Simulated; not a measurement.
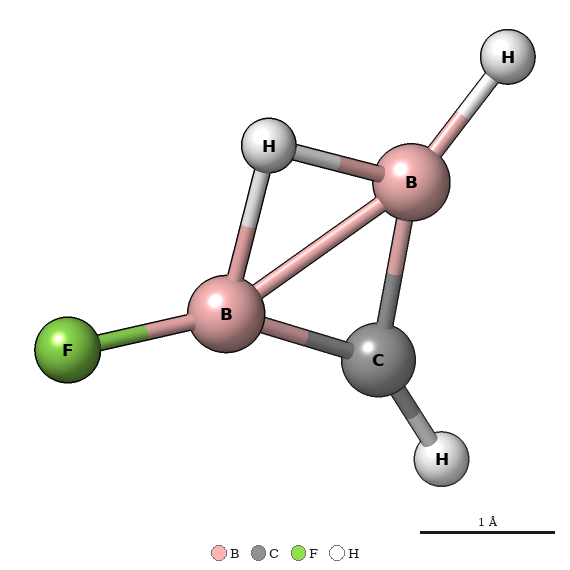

The picture shows a molecular structure as a ball-and-stick model. Every bond is drawn as one stick, whatever its order.

> Which formula does it have?

CH₃B₂F, 7 atoms: 1 carbon, 3 hydrogen, 2 boron and 1 fluorine.

> Count the bonded pairs by element.

3 B–H, 2 C–B, 1 B–F, 1 B–B, 1 C–H. Sticks follow a distance rule.

More results for the same structure follow; atom numbers are the same in all pictures, views and colours differ. Computed geometry: PBE0-D4/def2-TZVP optimisation. No frequency run is at hand to confirm it as a minimum.

### Symmetry

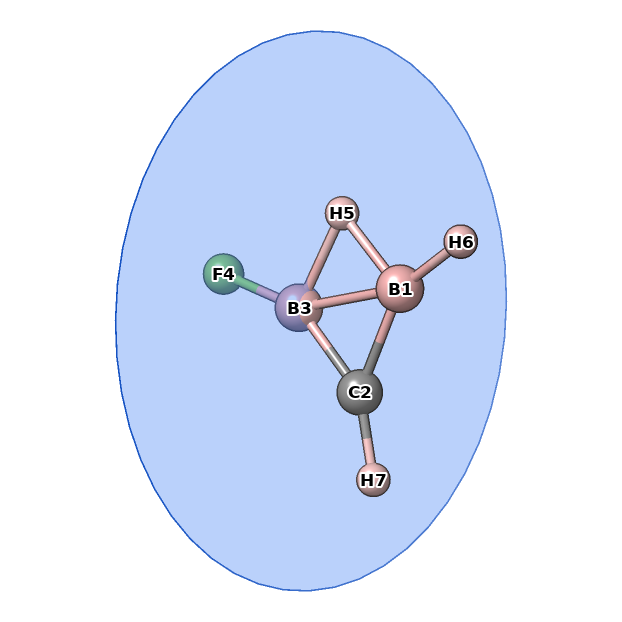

A disc through the centre of mass is drawn in. Distant atoms are faded towards the background colour. No frequency run is at hand to confirm it as a minimum.

> Is the plane of the disc a mirror plane of the structure?

No. The point group is Cs, with 1 mirror plane, and this plane isn't one of its mirror planes.

### Dipole moment

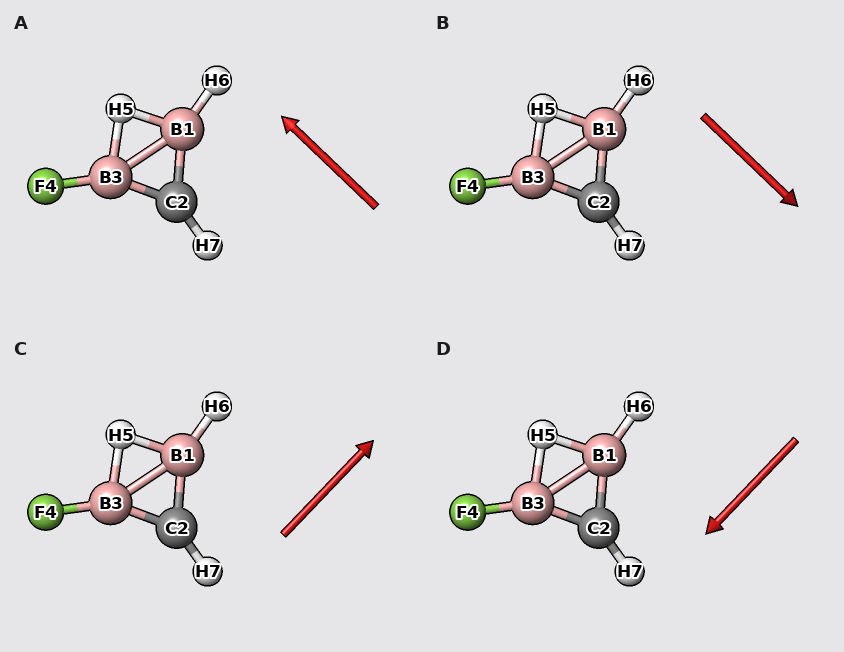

The same molecule four times, each with an arrow. No frequency run is at hand to confirm it as a minimum. Method: RKS PBE0-D4/def2-TZVP.

> Which arrow points along the dipole moment, from the negative to the positive end?

C. The dipole moment is 0.76 D; it points from the side of F4 to the side of H6 (the outermost atoms at the two ends).

### Electronic properties

No frequency run is at hand to confirm it as a minimum. Level of theory: RKS PBE0-D4/def2-TZVPP.

What does the calculation give?

- HOMO energy (Kohn–Sham orbital): −8.27 eV
- LUMO energy (Kohn–Sham orbital): −0.18 eV
- HOMO–LUMO gap: 8.09 eV
- dispersion correction: −7.6 kJ/mol

### Charges

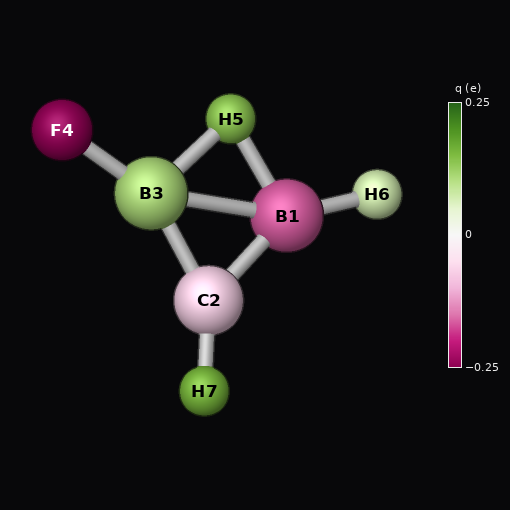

Atoms are coloured by their Mulliken charges. No frequency run is at hand to confirm it as a minimum. Method: RKS PBE0-D4/def2-TZVP.

> Which atom carries the highest charge (most positive or least negative)?

H7 (0.15 e).

> And the lowest?

F4 (−0.25 e).

List the Mulliken charges.

| atom | value (e) |
| --- | --- |
| B1 | −0.16 |
| C2 | −0.07 |
| B3 | 0.11 |
| F4 | −0.25 |
| H5 | 0.14 |
| H6 | 0.07 |
| H7 | 0.15 |

Mulliken values depend strongly on the basis set and can even reverse the polarity of a bond.

Wall-clock times with 7 atoms in the input: PBE0-D4/def2-TZVPP, 1.4 s; PBE0-D4/def2-TZVP, 12 s. They ran on 2 threads of Intel Xeon 6975P-C. Launch command: `dft run in.yaml --threads 2 --pin off --events-out ev --progress --plain --max-ram 4352MiB`. This isn't a like-for-like benchmark. The hosts were shared, and the program was a development build.
